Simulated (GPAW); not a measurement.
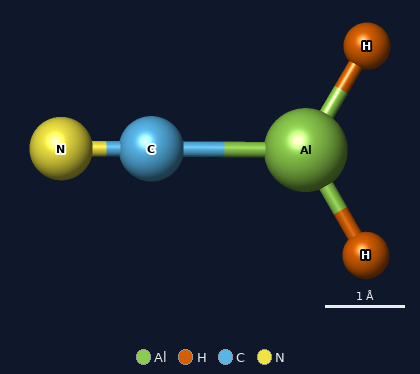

Figure 1. The structure (ball-and-stick view, seen on its broad side). Sticks mark near contacts.

## CH₂AlN: excited-state calculation

- system: CH₂AlN (AlH2(CN)), SMILES [H][Al]([H])[C]#N
- method: TDDFT (PBEsol)/dzp, RKS, scalar-relativistic datasets (GPAW 26.7.0)

The geometry comes from this level: GFN2-xTB.

Input file (lr.py)
```python
from ase.io import read
from ase.units import Hartree
from gpaw import GPAW, setup_paths
from gpaw.atom.configurations import parameters
from gpaw.atom.generator import Generator
from gpaw.lrtddft import LrTDDFT
from gpaw.utilities.adjust_cell import adjust_cell

atoms = read("run.xyz")
adjust_cell(atoms, 5.0, h=0.2)

for symbol in ["Al", "C", "H", "N"]:
    Generator(symbol, xcname="PBEsol", scalarrel=True, nofiles=True, txt=None).run(**parameters[symbol])
setup_paths.insert(0, ".")

gpaw_calc = GPAW(mode="lcao",
                 xc="PBEsol",
                 nbands="nao",
                 legacy_gpaw=True,
                 h=0.2,
                 symmetry="off",
                 basis="dzp",
                 maxiter=150,
                 txt="-")
atoms.calc = gpaw_calc
atoms.get_potential_energy()

lr = LrTDDFT(gpaw_calc, restrict={"jend": 12, "istart": 3}, txt="lr.txt")
lr.diagonalize()
energies = [x.get_energy() * Hartree for x in lr][:4]
strengths = [x.get_oscillator_strength()[0] for x in lr][:4]
for n, (e, f) in enumerate(zip(energies, strengths), 1):
    print(f'{n:3d} {e:8.3f} eV  f = {f:.4f}')
lr.analyse(range(4))
```

File run.xyz
```
5

Al     0.353320     0.616070     0.007940
H      1.897570     0.618400     0.058740
H     -0.410240     1.959830    -0.023840
C     -0.634730    -1.095760    -0.014750
N     -1.205910    -2.098530    -0.028080
```

Command:
```bash
python3 lr.py
```

Log
```
___ ___ ___ _ _ _
 |   |   |_  | | | |
 | | | | | . | | | |
 |__ |  _|___|_____|  26.7.0
 |___|_|

units:  Angstrom and eV
cores:  1
OpenMP: False

Versions:
  Python: 3.12.14
  ASE:    3.29.0
  Numpy:  2.5.5
  Scipy:  1.18.1
  Libxc:  7.0.0

Input parameters:
  basis: dzp
  h: 0.2
  maxiter: 150
  mode: lcao
  nbands: nao
  symmetry: off
  xc: PBEsol

System changes: positions, numbers, cell, pbc, initial_charges, initial_magmoms

Initialize ...

species:
  Al:
    name:    Aluminium
    Z:       13.0
    valence: 3
    core:    10
    charge:  0.0  # [|e|]
    file:    Al.PBEsol
    compensation charges:
      type: gauss
      rc: 0.34  # [Å]
      lmax: 2
    cutoffs:
      filter: 1.91  # [Å]
      core: 2.36  # [Å]
    projectors
    | kind |    occ | energy [eV] | rcut [Å] |
    |------|--------|-------------|----------|
    |   3s |  2.000 |      -7.715 |    1.085 |
    |   3p |  1.000 |      -2.689 |    1.085 |
    |    s |        |      19.497 |    1.085 |
    |    p |        |      24.522 |    1.085 |
    |    d |        |       0.000 |    1.085 |

    LCAO basis set for Al:
      Name: dzp
      File: Al.dzp.basis.gz
      Number of radial functions: 5
      Number of spherical harmonics: 13
        l=0, rc=7.8750 Bohr: 3s-sz confined orbital
        l=1, rc=10.4219 Bohr: 3p-sz confined orbital
        l=0, rc=4.6094 Bohr: 3s-dz split-valence wave
        l=1, rc=6.2812 Bohr: 3p-dz split-valence wave
        l=2, rc=10.4219 Bohr: d-type Gaussian polarization
      Number of RI-basis functions 0

  H:
    name:    Hydrogen
    Z:       1.0
    valence: 1
    core:    0
    charge:  0.0  # [|e|]
    file:    H.PBEsol
    compensation charges:
      type: gauss
      rc: 0.15  # [Å]
      lmax: 2
    cutoffs:
      filter: 0.85  # [Å]
      core: 0.53  # [Å]
    projectors
    | kind |    occ | energy [eV] | rcut [Å] |
    |------|--------|-------------|----------|
    |   1s |  1.000 |      -6.334 |    0.476 |
    |    s |        |      20.878 |    0.476 |
    |    p |        |       0.000 |    0.476 |

    LCAO basis set for H:
      Name: dzp
      File: H.dzp.basis.gz
      Number of radial functions: 3
      Number of spherical harmonics: 5
        l=0, rc=6.4219 Bohr: 1s-sz confined orbital
        l=0, rc=3.6094 Bohr: 1s-dz split-valence wave
        l=1, rc=6.4219 Bohr: p-type Gaussian polarization
      Number of RI-basis functions 0

  C:
    name:    Carbon
    Z:       6.0
    valence: 4
    core:    2
    charge:  0.0  # [|e|]
    file:    C.PBEsol
    compensation charges:
      type: gauss
      rc: 0.20  # [Å]
      lmax: 2
    cutoffs:
      filter: 1.14  # [Å]
      core: 1.14  # [Å]
    projectors
    | kind |    occ | energy [eV] | rcut [Å] |
    |------|--------|-------------|----------|
    |   2s |  2.000 |     -13.648 |    0.635 |
    |   2p |  2.000 |      -5.232 |    0.635 |
    |    s |        |      13.563 |    0.635 |
    |    p |        |      21.979 |    0.635 |
    |    d |        |       0.000 |    0.635 |

    LCAO basis set for C:
      Name: dzp
      File: C.dzp.basis.gz
      Number of radial functions: 5
      Number of spherical harmonics: 13
        l=0, rc=5.5469 Bohr: 2s-sz confined orbital
        l=1, rc=6.6719 Bohr: 2p-sz confined orbital
        l=0, rc=3.0312 Bohr: 2s-dz split-valence wave
        l=1, rc=3.7500 Bohr: 2p-dz split-valence wave
        l=2, rc=6.6719 Bohr: d-type Gaussian polarization
      Number of RI-basis functions 0

  N:
    name:    Nitrogen
    Z:       7.0
    valence: 5
    core:    2
    charge:  0.0  # [|e|]
    file:    N.PBEsol
    compensation charges:
      type: gauss
      rc: 0.18  # [Å]
      lmax: 2
    cutoffs:
      filter: 1.11  # [Å]
      core: 0.96  # [Å]
    projectors
    | kind |    occ | energy [eV] | rcut [Å] |
    |------|--------|-------------|----------|
    |   2s |  2.000 |     -18.455 |    0.603 |
    |   2p |  3.000 |      -7.035 |    0.529 |
    |    s |        |       8.756 |    0.603 |
    |    p |        |      20.177 |    0.529 |
    |    d |        |       0.000 |    0.577 |

    LCAO basis set for N:
      Name: dzp
      File: N.dzp.basis.gz
      Number of radial functions: 5
      Number of spherical harmonics: 13
        l=0, rc=4.8594 Bohr: 2s-sz confined orbital
        l=1, rc=6.0625 Bohr: 2p-sz confined orbital
        l=0, rc=2.6094 Bohr: 2s-dz split-valence wave
        l=1, rc=3.2656 Bohr: 2p-dz split-valence wave
        l=2, rc=6.0625 Bohr: d-type Gaussian polarization
      Number of RI-basis functions 0

Reference energy: -9113.548607  # eV

Spin-paired calculation

Convergence criteria:
 Maximum [total energy] change in last 3 cyles: 0.0005 eV / valence electron
 Maximum integral of absolute [dens]ity change: 0.0001 electrons / valence electron
 Maximum integral of absolute [eigenst]ate change: 4e-08 eV^2 / valence electron
 Maximum number of scf [iter]ations: 150
 (Square brackets indicate name in SCF output, whereas a 'c' in
 the SCF output indicates the quantity has converged.)

Symmetries present (total): 1

  ( 1  0  0)
  ( 0  1  0)
  ( 0  0  1)

1 k-point (Gamma)
1 k-point in the irreducible part of the Brillouin zone
       k-points in crystal coordinates                weights
   0:     0.00000000    0.00000000    0.00000000          1/1

Wave functions: LCAO
  Diagonalizer: Serial LAPACK
  Atomic Correction: dense with blas
  Data-type: float

Occupation numbers: # Zero width

Eigensolver
   LCAO using direct dense diagonalizer

Densities:
  Coarse grid: 68*72*52 grid
  Fine grid: 136*144*104 grid
  Total Charge: 0.000000

Density mixing:
  Method: separate
  Backend: msr1
  Linear mixing parameter: 0.05
  old densities: 10
  Width of damping distribution: 1.1
  Damping of long wavelength oscillations: 1  # (no daming)

Hamiltonian:
  XC and Coulomb potentials evaluated on a 136*144*104 grid
  Using the PBEsol Exchange-Correlation functional
  Interpolation: tri-quintic (5. degree polynomial)
  Poisson solver: FastPoissonSolver using
    Stencil: 6*3+1=19 point O(h^6) finite-difference Laplacian
    FFT axes: []
    FST axes: [np.int64(2), np.int64(0), np.int64(1)]

XC parameters: PBEsol with 2 nearest neighbor stencil

Memory estimate:
  Process memory now: 334.77 MiB
  Calculator: 133.70 MiB
    Density: 90.82 MiB
      Arrays: 49.21 MiB
      Localized functions: 4.59 MiB
      Mixer: 37.02 MiB
    Hamiltonian: 32.54 MiB
      Arrays: 32.19 MiB
      XC: 0.00 MiB
      Poisson: 0.00 MiB
      vbar: 0.35 MiB
    Wavefunctions: 10.33 MiB
      C [qnM]: 0.02 MiB
      S, T [2 x qmm]: 0.04 MiB
      P [aqMi]: 0.00 MiB
      BasisFunctions: 10.27 MiB
      Eigensolver: 0.00 MiB

Total number of cores used: 1

Number of atoms: 5
Number of atomic orbitals: 49
Number of bands in calculation: 49
Number of valence electrons: 14
Bands to converge: occupied

... initialized

Initializing position-dependent things.

Density initialized from atomic densities
          .--------------------------------.
         /|                                |
        / |                                |
       /  |                                |
      /   |                                |
     /    |                                |
    /     |                                |
   /      |                                |
  /       |                                |
 *        |                                |
 |        |          H                     |
 |        |           Al  H                |
 |        |      N C                       |
 |        .--------------------------------.
 |       /                                /
 |      /                                /
 |     /                                /
 |    /                                /
 |   /                                /
 |  /                                /
 | /                                /
 |/                                /
 *--------------------------------*

Atomic positions and initial magnetic moments

Positions:
   0 Al     6.807490    7.885420    5.192610    ( 0.0000,  0.0000,  0.0000)
   1 H      8.351740    7.887750    5.243410    ( 0.0000,  0.0000,  0.0000)
   2 H      6.043930    9.229180    5.160830    ( 0.0000,  0.0000,  0.0000)
   3 C      5.819440    6.173590    5.169920    ( 0.0000,  0.0000,  0.0000)
   4 N      5.248260    5.170820    5.156590    ( 0.0000,  0.0000,  0.0000)

Unit cell:
           periodic     x           y           z      points  spacing
  1. axis:    no    13.600000    0.000000    0.000000    68     0.2000
  2. axis:    no     0.000000   14.400000    0.000000    72     0.2000
  3. axis:    no     0.000000    0.000000   10.400000    52     0.2000

  Lengths:  13.600000  14.400000  10.400000
  Angles:   90.000000  90.000000  90.000000

Effective grid spacing dv^(1/3) = 0.2000

iter:   1 00:00:12   -27.011766        c
iter:   2 00:00:14   -26.659842        c -0.66
iter:   3 00:00:17   -25.093867        c -0.69
iter:   4 00:00:20   -25.038680        c -1.24
iter:   5 00:00:22   -25.026846        c -1.63
iter:   6 00:00:24   -25.025094        c -2.07
iter:   7 00:00:27   -25.024861c       c -2.59
iter:   8 00:00:30   -25.024842c       c -3.16
iter:   9 00:00:33   -25.024841c       c -3.48
iter:  10 00:00:36   -25.024840c       c -4.23c

Converged after 10 iterations.

Dipole moment: (0.321120, 0.561649, 0.007177) |e|*Ang

Energy contributions relative to reference atoms: (reference = -9113.548607)

Kinetic:        +25.510874
Potential:      -27.028119
External:        +0.000000
XC:             -23.974094
Entropy (-ST):   +0.000000
Local:           +0.466499
SIC:             +0.000000
--------------------------
Free energy:    -25.024840
Extrapolated:   -25.024840

 Band  Eigenvalues  Occupancy
    0    -22.45914    2.00000
    1    -12.45015    2.00000
    2     -9.65933    2.00000
    3     -8.58183    2.00000
    4     -8.52623    2.00000
    5     -8.03544    2.00000
    6     -7.72693    2.00000
    7     -3.23690    0.00000
    8     -0.94958    0.00000
    9      0.08052    0.00000
   10      0.30586    0.00000
   11      0.99055    0.00000
   12      3.30451    0.00000
   13      4.29566    0.00000
   14      4.43294    0.00000
   15      4.55138    0.00000
   16      5.54816    0.00000
   17      5.94004    0.00000
   18      8.06264    0.00000
   19     10.43572    0.00000
   20     10.63564    0.00000
   21     12.01354    0.00000
   22     12.12946    0.00000
   23     12.84214    0.00000
   24     13.03466    0.00000
   25     14.76201    0.00000
   26     15.89297    0.00000
   27     17.27997    0.00000
   28     17.30281    0.00000
   29     17.95450    0.00000
   30     18.33612    0.00000
   31     23.63186    0.00000
   32     24.40799    0.00000
   33     24.43750    0.00000
   34     25.39334    0.00000
   35     27.49576    0.00000
   36     28.13184    0.00000
   37     31.68053    0.00000
   38     31.84128    0.00000
   39     34.34866    0.00000
   40     36.84287    0.00000
   41     39.23401    0.00000
   42     39.88540    0.00000
   43     40.22761    0.00000
   44     41.27913    0.00000
   45     52.83877    0.00000
   46     53.93987    0.00000
   47     54.95536    0.00000
   48     62.12134    0.00000

Fermi level: -5.48191

Gap: 4.490 eV
Transition (v -> c):
  (s=0, k=0, n=6, [0.00, 0.00, 0.00]) -> (s=0, k=0, n=7, [0.00, 0.00, 0.00])
No difference between direct/indirect transitions
Initializing position-dependent things.

          .--------------------------------.
         /|                                |
        / |                                |
       /  |                                |
      /   |                                |
     /    |                                |
    /     |                                |
   /      |                                |
  /       |                                |
 *        |                                |
 |        |          H                     |
 |        |           Al  H                |
 |        |      N C                       |
 |        .--------------------------------.
 |       /                                /
 |      /                                /
 |     /                                /
 |    /                                /
 |   /                                /
 |  /                                /
 | /                                /
 |/                                /
 *--------------------------------*

Atomic positions and initial magnetic moments

Positions:
   0 Al     6.807490    7.885420    5.192610    ( 0.0000,  0.0000,  0.0000)
   1 H      8.351740    7.887750    5.243410    ( 0.0000,  0.0000,  0.0000)
   2 H      6.043930    9.229180    5.160830    ( 0.0000,  0.0000,  0.0000)
   3 C      5.819440    6.173590    5.169920    ( 0.0000,  0.0000,  0.0000)
   4 N      5.248260    5.170820    5.156590    ( 0.0000,  0.0000,  0.0000)

Unit cell:
           periodic     x           y           z      points  spacing
  1. axis:    no    13.600000    0.000000    0.000000    68     0.2000
  2. axis:    no     0.000000   14.400000    0.000000    72     0.2000
  3. axis:    no     0.000000    0.000000   10.400000    52     0.2000

  Lengths:  13.600000  14.400000  10.400000
  Angles:   90.000000  90.000000  90.000000

Effective grid spacing dv^(1/3) = 0.2000

iter:   1 00:00:39   -25.024840        c      c
iter:   2 00:00:39   -25.024840        c      c
iter:   3 00:00:39   -25.024840c       c      c

Converged after 3 iterations.

Dipole moment: (0.321120, 0.561649, 0.007177) |e|*Ang

Energy contributions relative to reference atoms: (reference = -9113.548607)

Kinetic:        +25.510874
Potential:      -27.028119
External:        +0.000000
XC:             -23.974094
Entropy (-ST):   +0.000000
Local:           +0.466499
SIC:             +0.000000
--------------------------
Free energy:    -25.024840
Extrapolated:   -25.024840

 Band  Eigenvalues  Occupancy
    0    -22.45914    2.00000
    1    -12.45015    2.00000
    2     -9.65933    2.00000
    3     -8.58183    2.00000
    4     -8.52623    2.00000
    5     -8.03544    2.00000
    6     -7.72693    2.00000
    7     -3.23690    0.00000
    8     -0.94958    0.00000
    9      0.08052    0.00000
   10      0.30586    0.00000
   11      0.99055    0.00000
   12      3.30451    0.00000
   13      4.29566    0.00000
   14      4.43294    0.00000
   15      4.55138    0.00000
   16      5.54816    0.00000
   17      5.94004    0.00000
   18      8.06264    0.00000
   19     10.43572    0.00000
   20     10.63564    0.00000
   21     12.01354    0.00000
   22     12.12946    0.00000
   23     12.84214    0.00000
   24     13.03466    0.00000
   25     14.76201    0.00000
   26     15.89297    0.00000
   27     17.27997    0.00000
   28     17.30281    0.00000
   29     17.95450    0.00000
   30     18.33612    0.00000
   31     23.63186    0.00000
   32     24.40799    0.00000
   33     24.43750    0.00000
   34     25.39334    0.00000
   35     27.49576    0.00000
   36     28.13184    0.00000
   37     31.68053    0.00000
   38     31.84128    0.00000
   39     34.34866    0.00000
   40     36.84287    0.00000
   41     39.23401    0.00000
   42     39.88540    0.00000
   43     40.22761    0.00000
   44     41.27913    0.00000
   45     52.83877    0.00000
   46     53.93987    0.00000
   47     54.95536    0.00000
   48     62.12134    0.00000

Fermi level: -5.48191

Gap: 4.490 eV
Transition (v -> c):
  (s=0, k=0, n=6, [0.00, 0.00, 0.00]) -> (s=0, k=0, n=7, [0.00, 0.00, 0.00])
No difference between direct/indirect transitions
  1    4.605 eV  f = 0.0000
  2    4.987 eV  f = 0.0056
  3    5.409 eV  f = 0.0000
  4    5.791 eV  f = 0.0254
0: E=4.605 eV, f=3.1432e-08, (9.3443e-09,1.1111e-09,8.3841e-08)
  6->7 u 0.998
  rest=0.00232
1: E=4.987 eV, f=0.0056038, (1.8075e-05,4.5275e-07,0.016793)
  5->7 u 0.993
  rest=0.00711
2: E=5.409 eV, f=6.584e-07, (1.8788e-08,3.1137e-09,1.9533e-06)
  3->7 u 0.996
  rest=0.00405
3: E=5.791 eV, f=0.02543, (0.018984,0.057297,1.0245e-05)
  3->8 u 0.031
  4->7 u 0.915
  4->10 u 0.0149
  6->8 u 0.0304
  rest=0.00838
```

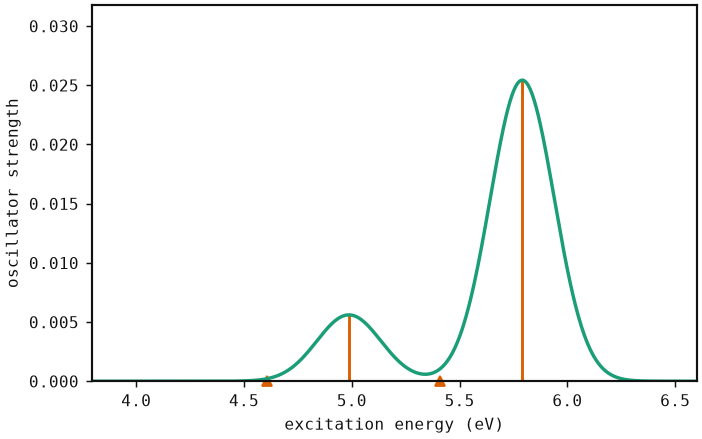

Figure 2. Computed excitations as sticks (degenerate states added up, dark ones marked on the axis), with a Gaussian envelope of 0.35 eV full width at half maximum, scaled to the tallest. Of the 4 states the lowest lies at 4.60 eV (f = 0.000); the strongest line is at 5.79 eV, or 214 nm (f = 0.025).

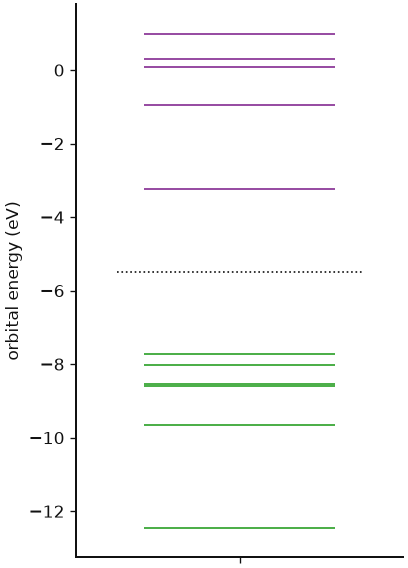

Figure 3. Orbital energies near the frontier; the dotted line parts filled from empty levels, and levels within 0.02 eV of each other stand side by side. Highest filled −7.73 eV, lowest empty −3.24 eV, 4.49 eV apart.

Results in brief

- outcome: converged
- energy relative to the program's reference atoms: −25.0248 eV
- basis functions: 49
- HOMO: −7.73 eV
- LUMO: −3.24 eV
- dipole moment: 3.11 D
- lowest excitation: 4.60 eV
- hardware: 1 thread of AMD EPYC (Zen 3), 189 GiB of memory available, shared host
- wall time: 4.1 min
- peak memory: 0.55 GiB

Remarks

Further notes kept with the run: datasets made with stock radii, not tested.
